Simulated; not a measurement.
# GeH3Cl: molecular dynamics (part 1 of 3)

The run: molecular dynamics of GeH3Cl. Method and program: RKS r2SCAN-D4/def2-SVP.

It belongs to a series of runs on one base structure; here: dynamics from the start. Figures and captions count atoms from 1; the log counts them from 0 in places.

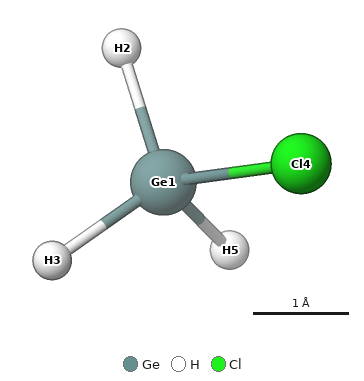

*The input geometry (ball-and-stick view, seen at a tilt; atoms are numbered from 1 in the order of the input). Sticks mark near contacts.*

Bond lengths as drawn: Cl–Ge 2.17 Å and Ge–H 1.53 Å.

Results in brief:

```json
{"quantity": "outcome", "value": "finished"}
{"quantity": "mean temperature over the second half", "value": "49 K"}
{"quantity": "trajectory", "value": "150 steps, 75 fs"}
{"quantity": "ensemble", "value": "nve"}
{"quantity": "temperature in the input", "value": "100.0 K"}
{"quantity": "time step", "value": "0.5 fs"}
{"quantity": "potential energy (last step)", "value": "−69078.5803 eV"}
{"quantity": "mean-field energy (last step)", "value": "−69078.5640 eV"}
{"quantity": "largest force (length of the vector) (last step)", "value": "0.501 eV/Å"}
{"quantity": "hardware", "value": "1 thread of Arm Neoverse V1, 24 GiB of memory available, shared host"}
{"quantity": "wall time", "value": "7.8 min"}
{"quantity": "peak memory", "value": "0.12 GiB"}
```

Remarks:

So short a trajectory is not equilibrated.

Input:
```yaml
crystal:
  periodic: [false, false, false]
  atoms:
    - { symbol: Ge, position_ang: [0.012382, -0.020891, 0.008825] }
    - { symbol: H, position_ang: [-0.016136, 0.028161, 1.538991] }
    - { symbol: H, position_ang: [1.445658, 0.028177, -0.527779] }
    - { symbol: Cl, position_ang: [-1.009263, 1.748808, -0.71368] }
    - { symbol: H, position_ang: [-0.746641, -1.237556, -0.528057] }
basis:
  gaussian: { orbitals: def2-SVP }
hamiltonian:
  xc: r2scan
  dispersion: d4
md:
  timestep: 0.5
  n_steps: 150
  ensemble: nve
  temperature: 100.0
  initial_velocities: maxwell_boltzmann
  seed: 922021
```

Run as:
```bash
dft run input.yaml --threads 1 --pin off --max-ram 2048MiB --backend cpu --events-out ev --progress --plain --runs-dir out
```

The program's output:
```
Engine: dft, aarch64-unknown-linux-gnu
Functional definition: r2SCAN
  parameter k0 = 0.174
  parameter k1 = 0.065
  parameter a1 = 4.9479
  exchange = r2scan_x(k0 = k0, k1 = k1, a1 = a1)
  correlation = r2scan_c
720 factors; their error is unknown
mean field evaluation 1: about -69078.1853 eV, gradient 1.8e1 eV
mean field evaluation 2: about -69078.2456 eV, gradient 1.9e1 eV
mean field evaluation 4: about -69078.6159 eV, gradient 6.2e-1 eV
mean field evaluation 8: about -69078.5731 eV, gradient 3.4e-2 eV
mean field evaluation 16: about -69078.5731 eV, gradient 6.9e-6 eV
mean field -69078.57310177 eV, -2538.5907383516 hartree, gradient 6.9e-6 eV, S^2 0.000000; 0 other end points of the search recorded, 0 dependent functions left out
the calculation of the forces begins
reference -69078.57310925 eV, -2538.5907386262 hartree; 26, 26 occupied and 39, 39 virtual orbitals, 720 factors
md step     0: t =     0.00 fs  T =   100.0 K  F+E_penalty+E_count = -69078.58944041 eV  E_kin = 0.038778 eV  conserved = -69078.55066241 eV  (27 SCF iters)
these checks for a lower state are left out or cut short: starts, cluster_reference, orbital_swaps, neighbouring_geometries, increment
720 factors; their error is unknown
mean field -69078.57204991 eV, -2538.5906996965 hartree, gradient 5.1e-5 eV, S^2 0.000000; 0 other end points of the search recorded, 0 dependent functions left out
the calculation of the forces begins
reference -69078.57205738 eV, -2538.5906999710 hartree; 26, 26 occupied and 39, 39 virtual orbitals, 720 factors
md step     1: t =     0.50 fs  T =    97.3 K  F+E_penalty+E_count = -69078.58838831 eV  E_kin = 0.037731 eV  conserved = -69078.55065759 eV  (25 SCF iters)
[... from here on the SCF iterations and repeated set-up lines of each step are left out, up to the last step ...]
md step     2: t =     1.00 fs  T =    89.6 K  F+E_penalty+E_count = -69078.58536828 eV  E_kin = 0.034737 eV  conserved = -69078.55063167 eV  (26 SCF iters)
md step     3: t =     1.50 fs  T =    77.9 K  F+E_penalty+E_count = -69078.58081352 eV  E_kin = 0.030226 eV  conserved = -69078.55058746 eV  (26 SCF iters)
md step     4: t =     2.00 fs  T =    64.2 K  F+E_penalty+E_count = -69078.57543966 eV  E_kin = 0.024907 eV  conserved = -69078.55053231 eV  (27 SCF iters)
md step     5: t =     2.50 fs  T =    50.7 K  F+E_penalty+E_count = -69078.57012835 eV  E_kin = 0.019652 eV  conserved = -69078.55047678 eV  (26 SCF iters)
md step     6: t =     3.00 fs  T =    39.5 K  F+E_penalty+E_count = -69078.56576118 eV  E_kin = 0.015329 eV  conserved = -69078.55043242 eV  (23 SCF iters)
md step     7: t =     3.50 fs  T =    32.6 K  F+E_penalty+E_count = -69078.56303878 eV  E_kin = 0.012630 eV  conserved = -69078.55040905 eV  (22 SCF iters)
md step     8: t =     4.00 fs  T =    30.7 K  F+E_penalty+E_count = -69078.56232938 eV  E_kin = 0.011918 eV  conserved = -69078.55041183 eV  (19 SCF iters)
md step     9: t =     4.50 fs  T =    33.9 K  F+E_penalty+E_count = -69078.56358965 eV  E_kin = 0.013150 eV  conserved = -69078.55043973 eV  (21 SCF iters)
md step    10: t =     5.00 fs  T =    41.0 K  F+E_penalty+E_count = -69078.56638034 eV  E_kin = 0.015894 eV  conserved = -69078.55048589 eV  (21 SCF iters)
md step    11: t =     5.50 fs  T =    50.1 K  F+E_penalty+E_count = -69078.56997206 eV  E_kin = 0.019432 eV  conserved = -69078.55053960 eV  (26 SCF iters)
md step    12: t =     6.00 fs  T =    59.1 K  F+E_penalty+E_count = -69078.57351020 eV  E_kin = 0.022921 eV  conserved = -69078.55058950 eV  (27 SCF iters)
md step    13: t =     6.50 fs  T =    65.9 K  F+E_penalty+E_count = -69078.57619375 eV  E_kin = 0.025568 eV  conserved = -69078.55062597 eV  (26 SCF iters)
md step    14: t =     7.00 fs  T =    69.1 K  F+E_penalty+E_count = -69078.57742650 eV  E_kin = 0.026783 eV  conserved = -69078.55064332 eV  (26 SCF iters)
md step    15: t =     7.50 fs  T =    67.7 K  F+E_penalty+E_count = -69078.57691070 eV  E_kin = 0.026271 eV  conserved = -69078.55063996 eV  (26 SCF iters)
md step    16: t =     8.00 fs  T =    62.0 K  F+E_penalty+E_count = -69078.57467501 eV  E_kin = 0.024057 eV  conserved = -69078.55061814 eV  (26 SCF iters)
md step    17: t =     8.50 fs  T =    52.8 K  F+E_penalty+E_count = -69078.57104226 eV  E_kin = 0.020459 eV  conserved = -69078.55058281 eV  (26 SCF iters)
md step    18: t =     9.00 fs  T =    41.3 K  F+E_penalty+E_count = -69078.56655427 eV  E_kin = 0.016014 eV  conserved = -69078.55054016 eV  (27 SCF iters)
md step    19: t =     9.50 fs  T =    29.3 K  F+E_penalty+E_count = -69078.56187416 eV  E_kin = 0.011377 eV  conserved = -69078.55049695 eV  (27 SCF iters)
md step    20: t =    10.00 fs  T =    18.6 K  F+E_penalty+E_count = -69078.55768233 eV  E_kin = 0.007224 eV  conserved = -69078.55045867 eV  (21 SCF iters)
md step    21: t =    10.50 fs  T =    10.7 K  F+E_penalty+E_count = -69078.55458323 eV  E_kin = 0.004153 eV  conserved = -69078.55043016 eV  (18 SCF iters)
md step    22: t =    11.00 fs  T =     6.7 K  F+E_penalty+E_count = -69078.55302815 eV  E_kin = 0.002613 eV  conserved = -69078.55041481 eV  (24 SCF iters)
md step    23: t =    11.50 fs  T =     7.3 K  F+E_penalty+E_count = -69078.55326096 eV  E_kin = 0.002847 eV  conserved = -69078.55041430 eV  (19 SCF iters)
md step    24: t =    12.00 fs  T =    12.5 K  F+E_penalty+E_count = -69078.55528963 eV  E_kin = 0.004861 eV  conserved = -69078.55042879 eV  (20 SCF iters)
md step    25: t =    12.50 fs  T =    21.7 K  F+E_penalty+E_count = -69078.55888385 eV  E_kin = 0.008427 eV  conserved = -69078.55045680 eV  (19 SCF iters)
md step    26: t =    13.00 fs  T =    33.8 K  F+E_penalty+E_count = -69078.56359945 eV  E_kin = 0.013104 eV  conserved = -69078.55049531 eV  (24 SCF iters)
md step    27: t =    13.50 fs  T =    47.2 K  F+E_penalty+E_count = -69078.56882849 eV  E_kin = 0.018289 eV  conserved = -69078.55053966 eV  (27 SCF iters)
md step    28: t =    14.00 fs  T =    60.1 K  F+E_penalty+E_count = -69078.57387363 eV  E_kin = 0.023290 eV  conserved = -69078.55058398 eV  (26 SCF iters)
md step    29: t =    14.50 fs  T =    70.7 K  F+E_penalty+E_count = -69078.57804181 eV  E_kin = 0.027420 eV  conserved = -69078.55062198 eV  (26 SCF iters)
md step    30: t =    15.00 fs  T =    77.6 K  F+E_penalty+E_count = -69078.58074764 eV  E_kin = 0.030101 eV  conserved = -69078.55064705 eV  (27 SCF iters)
md step    31: t =    15.50 fs  T =    79.8 K  F+E_penalty+E_count = -69078.58161539 eV  E_kin = 0.030961 eV  conserved = -69078.55065394 eV  (26 SCF iters)
md step    32: t =    16.00 fs  T =    77.2 K  F+E_penalty+E_count = -69078.58055969 eV  E_kin = 0.029920 eV  conserved = -69078.55063988 eV  (26 SCF iters)
md step    33: t =    16.50 fs  T =    70.2 K  F+E_penalty+E_count = -69078.57782554 eV  E_kin = 0.027220 eV  conserved = -69078.55060591 eV  (25 SCF iters)
md step    34: t =    17.00 fs  T =    60.4 K  F+E_penalty+E_count = -69078.57396922 eV  E_kin = 0.023412 eV  conserved = -69078.55055719 eV  (25 SCF iters)
md step    35: t =    17.50 fs  T =    49.7 K  F+E_penalty+E_count = -69078.56977308 eV  E_kin = 0.019270 eV  conserved = -69078.55050286 eV  (26 SCF iters)
md step    36: t =    18.00 fs  T =    40.3 K  F+E_penalty+E_count = -69078.56610100 eV  E_kin = 0.015647 eV  conserved = -69078.55045433 eV  (25 SCF iters)
md step    37: t =    18.50 fs  T =    34.3 K  F+E_penalty+E_count = -69078.56372120 eV  E_kin = 0.013299 eV  conserved = -69078.55042229 eV  (22 SCF iters)
md step    38: t =    19.00 fs  T =    32.8 K  F+E_penalty+E_count = -69078.56313886 eV  E_kin = 0.012725 eV  conserved = -69078.55041420 eV  (20 SCF iters)
md step    39: t =    19.50 fs  T =    36.2 K  F+E_penalty+E_count = -69078.56448166 eV  E_kin = 0.014050 eV  conserved = -69078.55043187 eV  (21 SCF iters)
md step    40: t =    20.00 fs  T =    43.8 K  F+E_penalty+E_count = -69078.56747161 eV  E_kin = 0.017001 eV  conserved = -69078.55047105 eV  (21 SCF iters)
md step    41: t =    20.50 fs  T =    54.1 K  F+E_penalty+E_count = -69078.57149058 eV  E_kin = 0.020968 eV  conserved = -69078.55052272 eV  (26 SCF iters)
md step    42: t =    21.00 fs  T =    64.8 K  F+E_penalty+E_count = -69078.57571962 eV  E_kin = 0.025144 eV  conserved = -69078.55057556 eV  (25 SCF iters)
md step    43: t =    21.50 fs  T =    74.0 K  F+E_penalty+E_count = -69078.57931354 eV  E_kin = 0.028694 eV  conserved = -69078.55061930 eV  (24 SCF iters)
md step    44: t =    22.00 fs  T =    79.7 K  F+E_penalty+E_count = -69078.58156511 eV  E_kin = 0.030919 eV  conserved = -69078.55064622 eV  (26 SCF iters)
md step    45: t =    22.50 fs  T =    80.9 K  F+E_penalty+E_count = -69078.58202622 eV  E_kin = 0.031373 eV  conserved = -69078.55065295 eV  (26 SCF iters)
md step    46: t =    23.00 fs  T =    77.2 K  F+E_penalty+E_count = -69078.58056593 eV  E_kin = 0.029926 eV  conserved = -69078.55063991 eV  (27 SCF iters)
md step    47: t =    23.50 fs  T =    69.0 K  F+E_penalty+E_count = -69078.57736664 eV  E_kin = 0.026756 eV  conserved = -69078.55061076 eV  (27 SCF iters)
md step    48: t =    24.00 fs  T =    57.5 K  F+E_penalty+E_count = -69078.57286957 eV  E_kin = 0.022299 eV  conserved = -69078.55057100 eV  (27 SCF iters)
md step    49: t =    24.50 fs  T =    44.3 K  F+E_penalty+E_count = -69078.56768913 eV  E_kin = 0.017162 eV  conserved = -69078.55052717 eV  (26 SCF iters)
md step    50: t =    25.00 fs  T =    31.0 K  F+E_penalty+E_count = -69078.56251271 eV  E_kin = 0.012028 eV  conserved = -69078.55048500 eV  (25 SCF iters)
md step    51: t =    25.50 fs  T =    19.5 K  F+E_penalty+E_count = -69078.55800473 eV  E_kin = 0.007555 eV  conserved = -69078.55044983 eV  (23 SCF iters)
md step    52: t =    26.00 fs  T =    11.1 K  F+E_penalty+E_count = -69078.55472178 eV  E_kin = 0.004296 eV  conserved = -69078.55042564 eV  (18 SCF iters)
md step    53: t =    26.50 fs  T =     6.8 K  F+E_penalty+E_count = -69078.55304793 eV  E_kin = 0.002633 eV  conserved = -69078.55041498 eV  (18 SCF iters)
md step    54: t =    27.00 fs  T =     7.1 K  F+E_penalty+E_count = -69078.55315291 eV  E_kin = 0.002734 eV  conserved = -69078.55041887 eV  (19 SCF iters)
md step    55: t =    27.50 fs  T =    11.7 K  F+E_penalty+E_count = -69078.55497483 eV  E_kin = 0.004538 eV  conserved = -69078.55043687 eV  (19 SCF iters)
md step    56: t =    28.00 fs  T =    20.0 K  F+E_penalty+E_count = -69078.55822800 eV  E_kin = 0.007761 eV  conserved = -69078.55046698 eV  (20 SCF iters)
md step    57: t =    28.50 fs  T =    30.8 K  F+E_penalty+E_count = -69078.56243567 eV  E_kin = 0.011930 eV  conserved = -69078.55050576 eV  (27 SCF iters)
md step    58: t =    29.00 fs  T =    42.4 K  F+E_penalty+E_count = -69078.56698663 eV  E_kin = 0.016438 eV  conserved = -69078.55054838 eV  (26 SCF iters)
md step    59: t =    29.50 fs  T =    53.2 K  F+E_penalty+E_count = -69078.57121284 eV  E_kin = 0.020624 eV  conserved = -69078.55058888 eV  (26 SCF iters)
md step    60: t =    30.00 fs  T =    61.5 K  F+E_penalty+E_count = -69078.57448379 eV  E_kin = 0.023862 eV  conserved = -69078.55062133 eV  (27 SCF iters)
md step    61: t =    30.50 fs  T =    66.2 K  F+E_penalty+E_count = -69078.57630527 eV  E_kin = 0.025666 eV  conserved = -69078.55063951 eV  (27 SCF iters)
md step    62: t =    31.00 fs  T =    66.5 K  F+E_penalty+E_count = -69078.57641299 eV  E_kin = 0.025774 eV  conserved = -69078.55063907 eV  (26 SCF iters)
md step    63: t =    31.50 fs  T =    62.5 K  F+E_penalty+E_count = -69078.57483889 eV  E_kin = 0.024221 eV  conserved = -69078.55061839 eV  (25 SCF iters)
md step    64: t =    32.00 fs  T =    55.1 K  F+E_penalty+E_count = -69078.57193333 eV  E_kin = 0.021354 eV  conserved = -69078.55057973 eV  (26 SCF iters)
md step    65: t =    32.50 fs  T =    45.9 K  F+E_penalty+E_count = -69078.56832661 eV  E_kin = 0.017797 eV  conserved = -69078.55052931 eV  (26 SCF iters)
md step    66: t =    33.00 fs  T =    37.0 K  F+E_penalty+E_count = -69078.56482725 eV  E_kin = 0.014350 eV  conserved = -69078.55047698 eV  (27 SCF iters)
md step    67: t =    33.50 fs  T =    30.5 K  F+E_penalty+E_count = -69078.56226760 eV  E_kin = 0.011834 eV  conserved = -69078.55043387 eV  (23 SCF iters)
md step    68: t =    34.00 fs  T =    28.2 K  F+E_penalty+E_count = -69078.56132899 eV  E_kin = 0.010919 eV  conserved = -69078.55041000 eV  (22 SCF iters)
md step    69: t =    34.50 fs  T =    30.9 K  F+E_penalty+E_count = -69078.56238725 eV  E_kin = 0.011976 eV  conserved = -69078.55041126 eV  (18 SCF iters)
md step    70: t =    35.00 fs  T =    38.6 K  F+E_penalty+E_count = -69078.56542187 eV  E_kin = 0.014984 eV  conserved = -69078.55043779 eV  (22 SCF iters)
md step    71: t =    35.50 fs  T =    50.4 K  F+E_penalty+E_count = -69078.57001439 eV  E_kin = 0.019531 eV  conserved = -69078.55048381 eV  (22 SCF iters)
md step    72: t =    36.00 fs  T =    64.2 K  F+E_penalty+E_count = -69078.57543743 eV  E_kin = 0.024898 eV  conserved = -69078.55053939 eV  (25 SCF iters)
md step    73: t =    36.50 fs  T =    77.9 K  F+E_penalty+E_count = -69078.58080842 eV  E_kin = 0.030215 eV  conserved = -69078.55059308 eV  (25 SCF iters)
md step    74: t =    37.00 fs  T =    89.3 K  F+E_penalty+E_count = -69078.58526727 eV  E_kin = 0.034632 eV  conserved = -69078.55063497 eV  (26 SCF iters)
md step    75: t =    37.50 fs  T =    96.6 K  F+E_penalty+E_count = -69078.58813392 eV  E_kin = 0.037475 eV  conserved = -69078.55065844 eV  (27 SCF iters)
md step    76: t =    38.00 fs  T =    98.9 K  F+E_penalty+E_count = -69078.58901537 eV  E_kin = 0.038354 eV  conserved = -69078.55066094 eV  (27 SCF iters)
md step    77: t =    38.50 fs  T =    95.9 K  F+E_penalty+E_count = -69078.58784847 eV  E_kin = 0.037205 eV  conserved = -69078.55064388 eV  (26 SCF iters)
md step    78: t =    39.00 fs  T =    88.4 K  F+E_penalty+E_count = -69078.58488103 eV  E_kin = 0.034269 eV  conserved = -69078.55061162 eV  (26 SCF iters)
md step    79: t =    39.50 fs  T =    77.5 K  F+E_penalty+E_count = -69078.58060604 eV  E_kin = 0.030036 eV  conserved = -69078.55057006 eV  (26 SCF iters)
md step    80: t =    40.00 fs  T =    64.8 K  F+E_penalty+E_count = -69078.57566875 eV  E_kin = 0.025143 eV  conserved = -69078.55052594 eV  (26 SCF iters)
md step    81: t =    40.50 fs  T =    52.3 K  F+E_penalty+E_count = -69078.57076323 eV  E_kin = 0.020278 eV  conserved = -69078.55048498 eV  (27 SCF iters)
md step    82: t =    41.00 fs  T =    41.5 K  F+E_penalty+E_count = -69078.56653637 eV  E_kin = 0.016084 eV  conserved = -69078.55045226 eV  (22 SCF iters)
md step    83: t =    41.50 fs  T =    33.7 K  F+E_penalty+E_count = -69078.56350599 eV  E_kin = 0.013074 eV  conserved = -69078.55043159 eV  (23 SCF iters)
md step    84: t =    42.00 fs  T =    29.9 K  F+E_penalty+E_count = -69078.56200039 eV  E_kin = 0.011575 eV  conserved = -69078.55042510 eV  (25 SCF iters)
md step    85: t =    42.50 fs  T =    30.1 K  F+E_penalty+E_count = -69078.56212296 eV  E_kin = 0.011690 eV  conserved = -69078.55043339 eV  (19 SCF iters)
md step    86: t =    43.00 fs  T =    34.3 K  F+E_penalty+E_count = -69078.56374225 eV  E_kin = 0.013287 eV  conserved = -69078.55045545 eV  (23 SCF iters)
```
